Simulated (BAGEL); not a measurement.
# C2Cl2O2 (oxalyl chloride) at B3LYP/cc-pVDZ (density fitting with qzvpp-jkfit)

Aim: the energy change on altering one bond length of C2Cl2O2 (oxalyl chloride) at B3LYP/cc-pVDZ (density fitting with qzvpp-jkfit), from 2 runs. 

The calculation is run with BAGEL 1.2.2.

1 further run of the same task is left out (it didn't finish).

## 1. The system as given

C2Cl2O2: 6 atoms, total charge 0, spin state singlet. SMILES: `O=C(Cl)C(=O)Cl`. The shape is that of a GFN2-xTB optimisation. This is one conformer, not always the lowest.

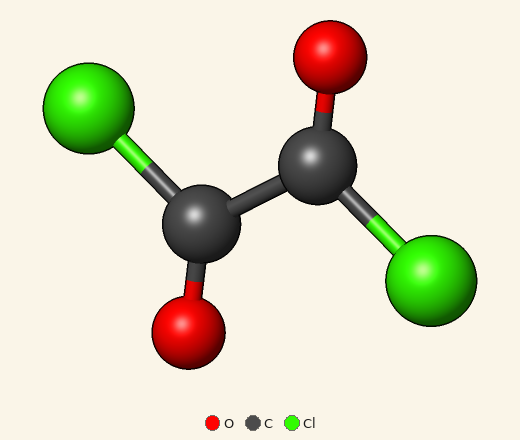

The structure, seen from a chosen angle (oxygen red, carbon dark grey, chlorine green).

## 2. The energy at B3LYP/cc-pVDZ (density fitting with qzvpp-jkfit)

Contents of input.json:

```json
{ "bagel": [

{
  "title": "molecule",
  "basis": "cc-pvdz.json",
  "df_basis": "qzvpp-jkfit",
  "angstrom": true,
  "geometry": [
    { "atom": "O", "xyz": [      -0.670180,       0.059580,      -1.613040 ] },
    { "atom": "C", "xyz": [      -0.362030,      -0.380690,      -0.557540 ] },
    { "atom": "Cl", "xyz": [      -0.684020,      -2.010680,      -0.068200 ] },
    { "atom": "C", "xyz": [       0.363500,       0.380170,       0.556770 ] },
    { "atom": "O", "xyz": [       0.683120,      -0.063730,       1.607450 ] },
    { "atom": "Cl", "xyz": [       0.669620,       2.015350,       0.074560 ] }
  ]
},

{ "title": "ks", "xc_func": "b3lyp" },

{ "title": "print", "file": "orbitals.molden", "orbitals": true }

]}
```

The basis set cc-pVDZ is read from a file made from the Basis Set Exchange's data (not shown).

Launch:

```console
$ BAGEL_NUM_THREADS=1 BAGEL input.json > input.out
```

Log:

```text
* using 1 threads per process

  ===============================================================
  ===============================================================

  *** Geometry ***

  { "atom" : "O", "xyz" : [     -1.266457,      0.112590,     -3.048204 ] },
  { "atom" : "C", "xyz" : [     -0.684138,     -0.719400,     -1.053598 ] },
  { "atom" : "Cl", "xyz" : [     -1.292610,     -3.799635,     -0.128879 ] },
  { "atom" : "C", "xyz" : [      0.686915,      0.718417,      1.052143 ] },
  { "atom" : "O", "xyz" : [      1.290910,     -0.120432,      3.037640 ] },
  { "atom" : "Cl", "xyz" : [      1.265398,      3.808460,      0.140898 ] },

  Number of auxiliary basis functions:      560

  Since a DF basis is specified, we compute 2- and 3-index integrals:
    o Being stored without compression. Storage requirement is 0.038 GB

  Number of basis functions:       92
  Number of electrons      :       62

    * METHOD: MOLECULE                             0.27

  *** Kohn-Sham DFT ***

    * Removing 12069 points whose weight is below 1.00e-10
    * Grid points: 77367

  === Nuclear Repulsion ===
   329.6781059071

       - DIIS with orbital gradients will be used.

  === KS iteration (b3lyp / cc-pvdz.json) ===
      0      -1112.66916533          0.10561172           0.34
      1      -1100.25751449          0.16622054           0.31
      2      -1104.91257933          0.15319646           0.32
      3      -1145.22988634          0.05028962           0.31
      4      -1145.95751264          0.02954645           0.31
      5      -1146.81650836          0.01686236           0.31
      6      -1147.06937484          0.00565590           0.31
      7      -1147.08927252          0.00319488           0.31
      8      -1147.09554672          0.00093735           0.32
      9      -1147.09616707          0.00043168           0.32
     10      -1147.09632100          0.00004706           0.32
     11      -1147.09632341          0.00002005           0.32
     12      -1147.09632389          0.00000506           0.31
     13      -1147.09632391          0.00000349           0.32
     14      -1147.09632392          0.00000129           0.32
     15      -1147.09632392          0.00000053           0.32
     16      -1147.09632392          0.00000016           0.32
     17      -1147.09632392          0.00000005           0.32
     18      -1147.09632392          0.00000002           0.32
     19      -1147.09632392          0.00000001           0.32
    * SCF iteration converged.

    * Permanent dipole moment:
           (    0.003697,    -0.001122,    -0.001362) a.u.

    * METHOD: KS                                   6.72

    * METHOD: PRINT                                0.01

  ===============================================================
```

Wall time 7.2 s (1 thread of Arm Neoverse V2, shared host); peak memory 0.39 GiB.

## 3. The distorted shape at the same level

Contents of job.json:

```json
{ "bagel": [

{
  "title": "molecule",
  "basis": "cc-pvdz.json",
  "df_basis": "qzvpp-jkfit",
  "angstrom": true,
  "geometry": [
    { "atom": "O", "xyz": [      -0.718118,       0.126158,      -1.770624 ] },
    { "atom": "C", "xyz": [      -0.409968,      -0.314112,      -0.715124 ] },
    { "atom": "Cl", "xyz": [      -0.731958,      -1.944102,      -0.225784 ] },
    { "atom": "C", "xyz": [       0.315562,       0.446748,       0.399186 ] },
    { "atom": "O", "xyz": [       0.683120,      -0.063730,       1.607450 ] },
    { "atom": "Cl", "xyz": [       0.621682,       2.081928,      -0.083024 ] }
  ]
},

{
  "title": "ks",
  "xc_func": "b3lyp"
},

{
  "title": "print",
  "file": "orbitals.molden",
  "orbitals": true
}

]}
```

The basis set cc-pVDZ is read from a file made from the Basis Set Exchange's data (not shown).

Launch:

```console
$ BAGEL_NUM_THREADS=1 BAGEL job.json > job.out
```

Log:

```text
* using 1 threads per process

  ===============================================================
  ===============================================================

  *** Geometry ***

  { "atom" : "O", "xyz" : [     -1.357046,      0.238404,     -3.345994 ] },
  { "atom" : "C", "xyz" : [     -0.774727,     -0.593586,     -1.351389 ] },
  { "atom" : "Cl", "xyz" : [     -1.383200,     -3.673820,     -0.426670 ] },
  { "atom" : "C", "xyz" : [      0.596326,      0.844231,      0.754352 ] },
  { "atom" : "O", "xyz" : [      1.290910,     -0.120432,      3.037640 ] },
  { "atom" : "Cl", "xyz" : [      1.174809,      3.934274,     -0.156893 ] },

  Number of auxiliary basis functions:      560

  Since a DF basis is specified, we compute 2- and 3-index integrals:
    o Being stored without compression. Storage requirement is 0.038 GB

  Number of basis functions:       92
  Number of electrons      :       62

    * METHOD: MOLECULE                             0.28

  *** Kohn-Sham DFT ***

    * Removing 11837 points whose weight is below 1.00e-10
    * Grid points: 77599

  === Nuclear Repulsion ===
   323.6860273413

       - DIIS with orbital gradients will be used.

  === KS iteration (b3lyp / cc-pvdz.json) ===
      0      -1113.01702045          0.10812662           0.34
      1      -1076.09044576          0.24754194           0.32
      2      -1094.10370234          0.14247655           0.32
      3      -1065.80113095          0.13807687           0.32
      4      -1119.87363262          0.12230989           0.33
      5      -1145.62139391          0.04042472           0.33
      6      -1144.77721163          0.04962721           0.32
      7      -1146.83030845          0.01719698           0.32
      8      -1146.80164341          0.01915513           0.33
      9      -1147.05397904          0.00246064           0.32
     10      -1147.06148342          0.00064901           0.32
     11      -1147.06193701          0.00031551           0.32
     12      -1147.06199180          0.00014311           0.32
     13      -1147.06201001          0.00003993           0.32
     14      -1147.06201104          0.00002372           0.32
     15      -1147.06201148          0.00000347           0.32
     16      -1147.06201149          0.00000107           0.32
     17      -1147.06201149          0.00000039           0.32
     18      -1147.06201149          0.00000018           0.32
     19      -1147.06201149          0.00000010           0.32
     20      -1147.06201149          0.00000003           0.32
     21      -1147.06201149          0.00000003           0.32
     22      -1147.06201149          0.00000000           0.32
    * SCF iteration converged.

    * Permanent dipole moment:
           (    0.045160,    -0.179533,     0.221545) a.u.

    * METHOD: KS                                   7.84

    * METHOD: PRINT                                0.01

  ===============================================================
```

It took 8.4 s on 1 thread of Arm Neoverse V2, shared host; peak memory 0.39 GiB.

## 4. What came out

At B3LYP/cc-pVDZ (density fitting with qzvpp-jkfit):

```
                                                         quantity           value
                                        first shape: total energy  -1147.09632 Eh
                                       first shape: dipole moment          0.01 D
                                         first shape: HOMO energy        -8.44 eV
                                         first shape: LUMO energy        -3.54 eV
                                       first shape: HOMO–LUMO gap         4.91 eV
                                    distorted shape: total energy  -1147.06201 Eh
                                   distorted shape: dipole moment          0.73 D
                                     distorted shape: HOMO energy        -8.42 eV
                                     distorted shape: LUMO energy        -4.15 eV
                                   distorted shape: HOMO–LUMO gap         4.27 eV
energy change with the C4–O5 bond stretched from 1.185 to 1.362 Å        0.934 eV
```

**Reading.** With the C4–O5 bond stretched from 1.185 to 1.362 Å the energy rises by 0.93 eV (21.5 kcal/mol). The first shape isn't relaxed at this level, so the change isn't measured from a minimum.
